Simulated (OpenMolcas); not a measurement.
Run report: AlH2S (charge +1), single-point calculation

System: AlH2S, charge +1.
Method: HF/STO-3G, RHF (OpenMolcas 26.06).

The geometry is that of the parent species in another charge or spin state. The geometry comes from this level: GFN2-xTB.

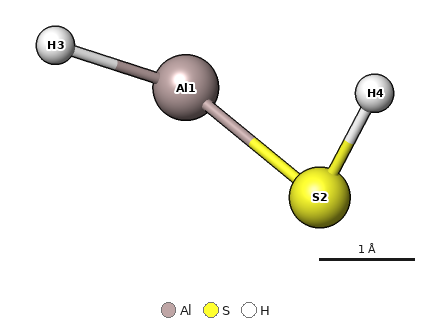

*The structure (ball-and-stick view, seen at a tilt; atoms are numbered from 1 in the order of the input). Sticks mark near contacts.*

## Input file
```
&GATEWAY
BASLIB
$CurrDir
COORD
4
angstrom
Al       0.020450      -1.017690      -0.287090
S        0.929090       0.997900      -0.109060
H       -0.780810      -1.587390       0.940650
H       -0.168730       1.607180      -0.544510
BASIS
STO-3G
GROUP
NoSym
&SEWARD
&SCF
CHARGE
1
PRORBITALS
1 1
```

Hardware: 1 thread of Intel Xeon (Granite Rapids), 12 GiB of memory available, shared host.

Command:
```bash
export MOLCAS_MEM=1860
pymolcas step1.inp > step1.log
```

## The program's output
```
--- Start Module: gateway ---

                                              &GATEWAY

                       available to each process: 1.9 GB of memory, 1 thread

 Basis Set     1 Label: AL.STO-3G
 Basis set is read from library:.
 basistype.tbl is not found

 Basis Set     2 Label: S.STO-3G
 Basis set is read from library:.
 basistype.tbl is not found

 Basis Set     3 Label: H.STO-3G
 Basis set is read from library:.
 basistype.tbl is not found

++    Symmetry information:
      ---------------------

                    Character Table for C1

                             E
                    a        1  x, y, xy, Rz, z, xz, Ry, yz, Rx, I
--

++    Basis set information:
      ----------------------

      Basis set label: AL.STO-3G.........

      Electronic valence basis set:
      ------------------
      Associated Effective Charge  13.000000 au
      Associated Actual Charge     13.000000 au
      Nuclear Model: Point charge

      Shell  nPrim  nBasis  Cartesian Spherical Contaminant
         s       9       3        X
         p       6       2        X

      Basis set label: S.STO-3G.........

      Electronic valence basis set:
      ------------------
      Associated Effective Charge  16.000000 au
      Associated Actual Charge     16.000000 au
      Nuclear Model: Point charge

      Shell  nPrim  nBasis  Cartesian Spherical Contaminant
         s       9       3        X
         p       6       2        X

      Basis set label: H.STO-3G.........

      Electronic valence basis set:
      ------------------
      Associated Effective Charge   1.000000 au
      Associated Actual Charge      1.000000 au
      Nuclear Model: Point charge

      Shell  nPrim  nBasis  Cartesian Spherical Contaminant
         s       3       1        X
--

++    Molecular structure info:
      -------------------------

                    ************************************************
                    **** Cartesian Coordinates / bohr, angstrom ****
                    ************************************************

     Center  Label                x              y              z                     x              y              z
        1      AL1              0.038645      -1.923155      -0.542521              0.020450      -1.017690      -0.287090
        2      S2               1.755726       1.885758      -0.206094              0.929090       0.997900      -0.109060
        3      H3              -1.475517      -2.999732       1.777571             -0.780810      -1.587390       0.940650
        4      H4              -0.318853       3.037130      -1.028975             -0.168730       1.607180      -0.544510

                    ***************************************
                    *    InterNuclear Distances / bohr    *
                    ***************************************

               1 AL1           2 S2            3 H3            4 H4
    1 AL1      0.000000
    2 S2       4.191583        0.000000
    3 H3       2.972294        6.184163        0.000000
    4 H4       4.996886        2.511308        6.757091        0.000000

                    *******************************************
                    *    InterNuclear Distances / angstrom    *
                    *******************************************

               1 AL1           2 S2            3 H3            4 H4
    1 AL1      0.000000
    2 S2       2.218090        0.000000
    3 H3       1.572870        3.272518        0.000000
    4 H4       2.644238        1.328927        3.575698        0.000000
--

            Nuclear Potential Energy             65.70502897 au

--- Stop Module: gateway /rc=_RC_ALL_IS_WELL_ ---

--- Start Module: seward ---

                                              &SEWARD

                       available to each process: 1.9 GB of memory, 1 thread

               SEWARD will generate:
                  Multipole Moment integrals up to order  2
                  Kinetic Energy integrals
                  Nuclear Attraction integrals (point charge)
                  One-Electron Hamiltonian integrals
                  Velocity integrals
                  Orbital angular momentum around (  0.9081   0.1384  -0.3358 )
                  Velocity quadrupole around (  0.9081   0.1384  -0.3358 )
                  Two-Electron Repulsion integrals

                   Integrals are discarded if absolute value <: 1.00E-14
                   Integral cutoff threshold is set to       <: 1.00E-16

            Nuclear Potential Energy             65.70502897 au

      Basis set specifications :
      Symmetry species         a
      Basis functions           20

--- Stop Module: seward /rc=_RC_ALL_IS_WELL_ ---

--- Start Module: scf ---

                                                &SCF

                       available to each process: 1.9 GB of memory, 1 thread

++    Input section:
      --------------

      Header of the integral files:

      Cartesian coordinates in angstrom:
      -----------------------------------------------------
      No.  Label        X            Y            Z
      -----------------------------------------------------
       1   AL1        0.02045000  -1.01769000  -0.28709000
       2   S2         0.92909000   0.99790000  -0.10906000
       3   H3        -0.78081000  -1.58739000   0.94065000
       4   H4        -0.16873000   1.60718000  -0.54451000
      -----------------------------------------------------
      Nuclear repulsion energy =   65.70502897
--

++    Orbital specifications:
      -----------------------

      Symmetry species               1
                                     a
      Frozen orbitals                0
      Aufbau                        15
      Start temperature = 0.500
      End temperature   = 0.010
      Temperature Factor= 0.460
      Deleted orbitals               0
      Total number of orbitals      20
      Number of basis functions     20
--

      Molecular charge                           1.000

++    Optimization specifications:
      ----------------------------

      SCF Algorithm: Conventional
      Minimized density differences are used
      Number of density matrices in core                 5
      Maximum number of NDDO SCF iterations            400
      Maximum number of HF SCF iterations              400
      Threshold for SCF energy change             1.00E-09
      Threshold for density matrix                1.00E-04
      Threshold for Fock matrix                   1.50E-04
      Threshold for linear dependence             1.00E-09
      Threshold at which DIIS is turned on        1.50E-01
      Maximum depth in the DIIS procedure                5
      Maximum depth in the BFGS Hessian update          30
      Threshold at which QNR/C2DIIS is turned on  7.50E-02
      Threshold for Norm(delta) (QNR/C2DIIS)      1.00E-03
      All orbitals punched on: SCFORB
--

      Input vectors read from INPORB
      Orbital file label: *Guess orbitals

++ Convergence information
                                   SCF        iterations: Energy and convergence statistics

Iter     Tot. SCF        One-elec.       Two-elec.     Energy      Max Dij or  Max Fij      DNorm      TNorm      AccCon     Time
         Energy          Energy          Energy        Change      Delta Norm                                                in Sec.
   1  -630.051293692 -1002.074968162   306.318645501   0.00E+00    7.21E-02*   7.22E-01*    8.54E+00   9.17E+01   None         0.
   2  -631.789599605 -1007.876377221   310.381748647  -1.74E+00*   4.39E-01*   1.23E-01*    2.98E+00   9.25E+01   EDIIS        0.
   3  -632.229424910 -1001.864426167   303.929972288  -4.40E-01*   2.12E-01*   1.88E-01*    3.12E+00   9.14E+01   EDIIS        0.
   4  -632.971646786 -1007.777378685   309.100702931  -7.42E-01*   4.56E-01*   1.52E-01*    1.91E+00   9.24E+01   EDIIS        0.
   5  -633.083688364 -1004.707133715   305.918416382  -1.12E-01*   2.90E-01*   7.04E-02*    1.68E+00   9.18E+01   EDIIS        0.
   6  -633.146460410 -1006.167219492   307.315730114  -6.28E-02*   1.20E-01*   6.99E-02*    3.78E-01   9.21E+01   EDIIS        0.
   7  -633.155631963 -1005.581049310   306.720388378  -9.17E-03*   5.98E-02*   2.78E-02*    1.64E-01   9.20E+01   EDIIS        0.

       Fermi aufbau procedure completed!
      nOcc=   15

   8  -633.157020986 -1005.750955997   306.888906042  -1.39E-03*   1.46E-02*   5.52E-03*    4.06E-02   9.20E+01   c2DIIS       0.
   9  -633.157260413 -1005.701144673   306.838855291  -2.39E-04*   6.85E-03*   2.07E-03*    8.91E-03   9.20E+01   QNRc2DIIS    0.
  10  -633.157325156 -1005.700008141   306.837654016  -6.47E-05*   1.13E-02*   1.29E-03*    1.77E-03   9.20E+01   QNRc2DIIS    0.
  11  -633.157366492 -1005.694390768   306.831995307  -4.13E-05*   8.65E-04    3.32E-04*    1.17E-03   9.20E+01   QNRc2DIIS    0.
  12  -633.157367522 -1005.696374581   306.833978090  -1.03E-06*   9.65E-04    2.35E-04*    2.66E-04   9.20E+01   QNRc2DIIS    0.
  13  -633.157368024 -1005.697255380   306.834858388  -5.02E-07*   1.15E-04    3.26E-05     1.50E-04   9.20E+01   QNRc2DIIS    0.
  14  -633.157368033 -1005.697131546   306.834734544  -9.26E-09*   2.01E-05    5.92E-06     1.03E-04   9.20E+01   QNRc2DIIS    0.
  15  -633.157368034 -1005.697233067   306.834836065  -4.93E-10    2.45E-06    6.64E-07     4.93E-05   9.20E+01   QNRc2DIIS    0.

       Convergence after  15 Iterations
--

 *****************************************************************************************************************************
 *                                             SCF/KS-DFT Program, Final results                                             *
 *                                                       Final Results                                                       *
 *****************************************************************************************************************************

::    Total SCF energy                               -633.1573680336
      One-electron energy                           -1005.6972330672
      Two-electron energy                             306.8348360649
      Nuclear repulsion energy                         65.7050289687
      Kinetic energy (interpolated)                   624.3236364698
      Virial theorem                                    1.0141492826
      Total spin, S(S+1)                                0.0000000000
      Total spin, S                                     0.0000000000
      Max non-diagonal density matrix element           0.0000026619
      Max non-diagonal Fock matrix element              0.0000001592

      All orbitals with orbital energies smaller than  E(LUMO)+0.5 are printed

++    Molecular orbitals:
      -------------------

      Title: SCF orbitals

      Molecular orbitals for symmetry species 1: a

          Orbital            1         2         3         4         5         6         7         8         9        10
          Energy          -90.9710  -58.1587   -8.8734   -6.5050   -6.5033   -6.4998   -5.0788   -3.3039   -3.3021   -3.3016
          Occ. No.          2.0000    2.0000    2.0000    2.0000    2.0000    2.0000    2.0000    2.0000    2.0000    2.0000

          Orbital           11        12        13        14        15        16        17        18        19        20
          Energy           -1.0960   -0.7267   -0.6588   -0.5409   -0.4937   -0.1212    0.0199    0.2146    0.2958    0.3509
          Occ. No.          2.0000    2.0000    2.0000    2.0000    2.0000    0.0000    0.0000    0.0000    0.0000    0.0000

--

++    Molecular charges:
      ------------------

      Mulliken charges per centre and basis function type
      ---------------------------------------------------

                AL1     S2      H3      H4
      1s       5.1752  5.8919  1.1017  0.9883
      2px      2.1995  3.2994  0.0000  0.0000
      2pz      2.2532  3.7427  0.0000  0.0000
      2py      2.3416  3.0064  0.0000  0.0000
      Total   11.9695 15.9404  1.1017  0.9883

      N-E      1.0305  0.0596 -0.1017  0.0117

      Total electronic charge=   30.000000

      Total            charge=    1.000000
--

++    Molecular properties:
      ---------------------

      Charge (e):
                      =    1.0000
      Dipole Moment (debye):
      Origin of the operator (angstrom)=    0.4806    0.0733   -0.1777
                   X= -2.4410E+00               Y= -4.9785E+00               Z= -2.2157E+00           Total=  5.9711E+00
      Center of Charge (angstrom)
                     X=   -0.02764306               Y=   -0.96324407               Z=   -0.63899284
      Quadrupole Moment (debye*angstrom):
      Origin of the operator (angstrom)=    0.4806    0.0733   -0.1777
                  XX= -1.8501E+01              XY=  4.5416E-02              XZ=  2.0513E+00              YY= -1.1194E+01
                  YZ=  2.6892E+00              ZZ= -1.9256E+01
      In traceless form (debye*angstrom)
                  XX= -3.2760E+00              XY=  6.8124E-02              XZ=  3.0769E+00              YY=  7.6849E+00
                  YZ=  4.0337E+00              ZZ= -4.4089E+00
--

--- Stop Module: scf /rc=_RC_ALL_IS_WELL_ ---

.##################.
.# Happy landing! #.
.##################.

    Timing: Wall=1.45 User=1.05 System=0.34
```

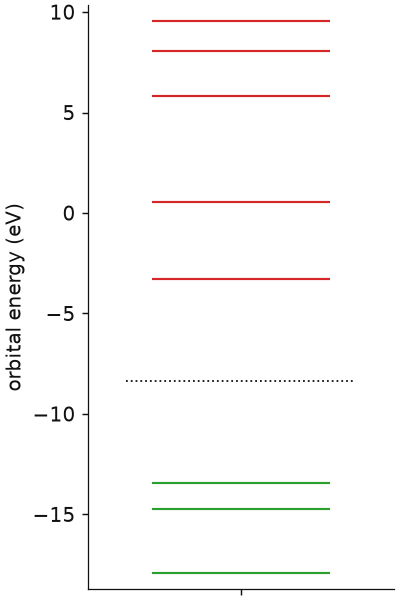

*Orbital energies near the frontier; the dotted line parts filled from empty levels, and levels within 0.02 eV of each other stand side by side.*

Highest filled −13.44 eV, lowest empty −3.30 eV, 10.14 eV apart.

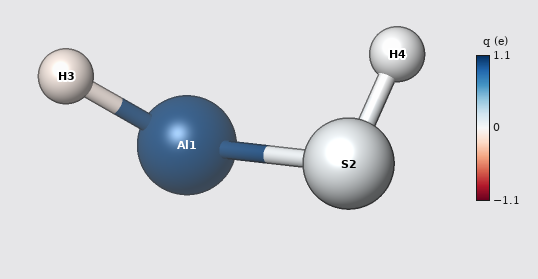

*Mulliken charges, as the colour of each atom (ball-and-stick view, seen at a tilt; atoms are numbered from 1 in the order of the input).*

By element: Al +1.03, S +0.06 and H −0.10 to +0.01 e.

## Key numbers

| quantity | value |
| --- | --- |
| outcome | converged |
| total energy | −633.157368 hartree |
| basis functions | 20 |
| HOMO | −13.44 eV |
| LUMO | −3.30 eV |
| wall time | 1.6 s |
| peak memory | 0.37 GiB |
